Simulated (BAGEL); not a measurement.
# HF/STO-3G (density fitting with qzvpp-jkfit) run of C3H4ClN (3-chloropropionitrile)

What is the energy change on altering one bond length of C3H4ClN (3-chloropropionitrile) at HF/STO-3G (density fitting with qzvpp-jkfit)? 

Program for the calculation: BAGEL 1.2.2.

4 further runs of the same task are left out: 3 that didn't finish, 1 set aside as unsound or not needed.

## Step 1: The molecule

C3H4ClN has 9 atoms, charge 0, and is taken as a singlet. SMILES: `N#CCCCl`. The shape is that of a GFN2-xTB optimisation. This is one conformer, not always the lowest.

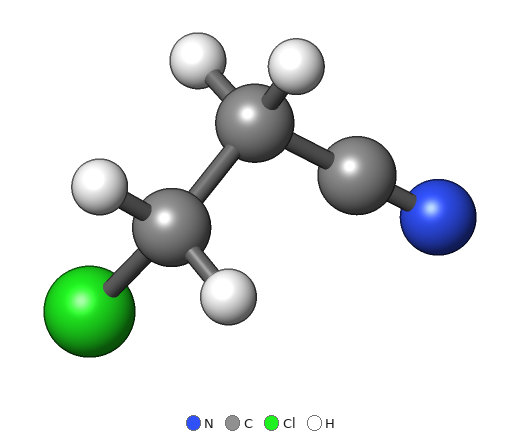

Viewed from a chosen angle; nitrogen blue, carbon grey, chlorine green, hydrogen white.

## Step 2: A single-point energy at HF/STO-3G (density fitting with qzvpp-jkfit)

Contents of hf.json:

```json
{ "bagel": [

{
  "title": "molecule",
  "basis": "sto-3g",
  "df_basis": "qzvpp-jkfit",
  "angstrom": true,
  "geometry": [
    { "atom": "N", "xyz": [       0.678920,      -1.172900,      -2.196840 ] },
    { "atom": "C", "xyz": [       0.676850,      -0.645040,      -1.184380 ] },
    { "atom": "C", "xyz": [       0.671570,       0.012390,       0.101520 ] },
    { "atom": "C", "xyz": [      -0.748300,       0.200630,       0.627870 ] },
    { "atom": "Cl", "xyz": [      -1.655990,       1.341840,      -0.411030 ] },
    { "atom": "H", "xyz": [       1.240500,      -0.602830,       0.805660 ] },
    { "atom": "H", "xyz": [       1.168590,       0.980890,      -0.000830 ] },
    { "atom": "H", "xyz": [      -1.299020,      -0.740100,       0.626980 ] },
    { "atom": "H", "xyz": [      -0.733140,       0.625120,       1.631050 ] }
  ]
},

{
  "title": "hf"
},

{
  "title": "print",
  "file": "orbitals.molden",
  "orbitals": true
}

]}
```

Launch:

```bash
$ BAGEL_NUM_THREADS=1 BAGEL hf.json > hf.out
```

Standard output:

```text
* using 1 threads per process

  ===============================================================
  ===============================================================

  *** Geometry ***

  { "atom" : "N", "xyz" : [      1.282973,     -2.216460,     -4.151426 ] },
  { "atom" : "C", "xyz" : [      1.279061,     -1.218949,     -2.238154 ] },
  { "atom" : "C", "xyz" : [      1.269083,      0.023414,      0.191845 ] },
  { "atom" : "C", "xyz" : [     -1.414082,      0.379136,      1.186502 ] },
  { "atom" : "Cl", "xyz" : [     -3.129368,      2.535710,     -0.776734 ] },
  { "atom" : "H", "xyz" : [      2.344205,     -1.139184,      1.522477 ] },
  { "atom" : "H", "xyz" : [      2.208315,      1.853613,     -0.001568 ] },
  { "atom" : "H", "xyz" : [     -2.454792,     -1.398586,      1.184820 ] },
  { "atom" : "H", "xyz" : [     -1.385434,      1.181306,      3.082238 ] },

  Number of auxiliary basis functions:      502

  Since a DF basis is specified, we compute 2- and 3-index integrals:
    o Being stored without compression. Storage requirement is 0.004 GB

  Number of basis functions:       33
  Number of electrons      :       46

    * METHOD: MOLECULE                             0.20

  *** RHF ***

  === Nuclear Repulsion ===
   192.7898444401

      * DIIS with orbital gradients will be used.

  === RHF iteration (sto-3g) ===
      0       -622.65776188          0.02506716           0.02
      1       -622.74330888          0.02091974           0.02
      2       -622.84241309          0.00197370           0.02
      3       -622.84394874          0.00048885           0.02
      4       -622.84411861          0.00010321           0.02
      5       -622.84412521          0.00001918           0.02
      6       -622.84412551          0.00000453           0.02
      7       -622.84412553          0.00000207           0.02
      8       -622.84412553          0.00000127           0.02
      9       -622.84412553          0.00000055           0.02
     10       -622.84412553          0.00000013           0.02
     11       -622.84412553          0.00000004           0.02
     12       -622.84412553          0.00000001           0.02
    * SCF iteration converged.

    * Permanent dipole moment:
           (   -0.464649,     0.033243,    -1.526460) a.u.

    * METHOD: HF                                   0.37

    * METHOD: PRINT                                0.00

  ===============================================================
```

It took 0.7 s on 1 thread of Arm Neoverse V1, shared host; peak memory 0.081 GiB.

## Step 3: The distorted shape, same level

Contents of hf.json:

```json
{ "bagel": [

{
  "title": "molecule",
  "basis": "sto-3g",
  "df_basis": "qzvpp-jkfit",
  "angstrom": true,
  "geometry": [
    { "atom": "N", "xyz": [    0.666792,   -1.512484,   -2.999366 ] },
    { "atom": "C", "xyz": [    0.664722,   -0.984624,   -1.986906 ] },
    { "atom": "C", "xyz": [    0.659442,   -0.327194,   -0.701006 ] },
    { "atom": "C", "xyz": [   -0.760428,   -0.138954,   -0.174656 ] },
    { "atom": "Cl", "xyz": [   -1.668118,    1.002256,   -1.213556 ] },
    { "atom": "H", "xyz": [    1.228372,   -0.942414,    0.003134 ] },
    { "atom": "H", "xyz": [    1.156462,    0.641306,   -0.803356 ] },
    { "atom": "H", "xyz": [   -1.311148,   -1.079684,   -0.175546 ] },
    { "atom": "H", "xyz": [   -0.733140,    0.625120,    1.631050 ] }
  ]
},
{ "title": "hf" },
{ "title": "print", "file": "orbitals.molden", "orbitals": true }

]}
```

Launch:

```bash
$ BAGEL_NUM_THREADS=1 BAGEL hf.json > hf.out
```

Standard output:

```text
* using 1 threads per process

  ===============================================================
  ===============================================================

  *** Geometry ***

  { "atom" : "N", "xyz" : [      1.260054,     -2.858181,     -5.667980 ] },
  { "atom" : "C", "xyz" : [      1.256143,     -1.860670,     -3.754708 ] },
  { "atom" : "C", "xyz" : [      1.246165,     -0.618307,     -1.324709 ] },
  { "atom" : "C", "xyz" : [     -1.437001,     -0.262585,     -0.330052 ] },
  { "atom" : "Cl", "xyz" : [     -3.152286,      1.893989,     -2.293288 ] },
  { "atom" : "H", "xyz" : [      2.321287,     -1.780904,      0.005922 ] },
  { "atom" : "H", "xyz" : [      2.185396,      1.211893,     -1.518123 ] },
  { "atom" : "H", "xyz" : [     -2.477711,     -2.040307,     -0.331734 ] },
  { "atom" : "H", "xyz" : [     -1.385434,      1.181306,      3.082238 ] },

  Number of auxiliary basis functions:      502

  Since a DF basis is specified, we compute 2- and 3-index integrals:
    o Being stored without compression. Storage requirement is 0.004 GB

  Number of basis functions:       33
  Number of electrons      :       46

    * METHOD: MOLECULE                             0.19

  *** RHF ***

  === Nuclear Repulsion ===
   189.8152190801

      * DIIS with orbital gradients will be used.

  === RHF iteration (sto-3g) ===
      0       -622.39005061          0.02877025           0.02
      1       -622.47592463          0.02525160           0.02
      2       -622.62800644          0.00212751           0.02
      3       -622.62970274          0.00090897           0.02
      4       -622.63005313          0.00017733           0.02
      5       -622.63006845          0.00004234           0.02
      6       -622.63006974          0.00001198           0.02
      7       -622.63006984          0.00000187           0.02
      8       -622.63006984          0.00000099           0.02
      9       -622.63006984          0.00000035           0.02
     10       -622.63006984          0.00000012           0.02
     11       -622.63006984          0.00000007           0.02
     12       -622.63006984          0.00000003           0.02
     13       -622.63006984          0.00000001           0.02
     14       -622.63006984          0.00000000           0.02
    * SCF iteration converged.

    * Permanent dipole moment:
           (   -0.457699,     0.034867,    -1.450881) a.u.

    * METHOD: HF                                   0.41

    * METHOD: PRINT                                0.00

  ===============================================================
```

It took 0.74 s on 1 thread of Arm Neoverse V1, shared host; peak memory 0.081 GiB.

## Step 4: Outcome

At HF/STO-3G (density fitting with qzvpp-jkfit):

| quantity | value |
| --- | --- |
| first shape: total energy | -622.84413 Eh |
| first shape: dipole moment | 4.06 D |
| first shape: HOMO energy | -10.66 eV |
| first shape: LUMO energy | 9.39 eV |
| first shape: HOMO–LUMO gap | 20.04 eV |
| distorted shape: total energy | -622.63007 Eh |
| distorted shape: dipole moment | 3.87 D |
| distorted shape: HOMO energy | -8.83 eV |
| distorted shape: LUMO energy | 4.09 eV |
| distorted shape: HOMO–LUMO gap | 12.92 eV |
| energy change with the C4–H9 bond stretched from 1.089 to 1.961 Å | 5.825 eV |

**Reading.** With the C4–H9 bond stretched from 1.089 to 1.961 Å the energy rises by 5.82 eV (134 kcal/mol). The first shape isn't relaxed at this level, so the change isn't measured from a minimum. A restricted reference can't describe the breaking bond well at this length. The minimal basis adds a large error of its own.
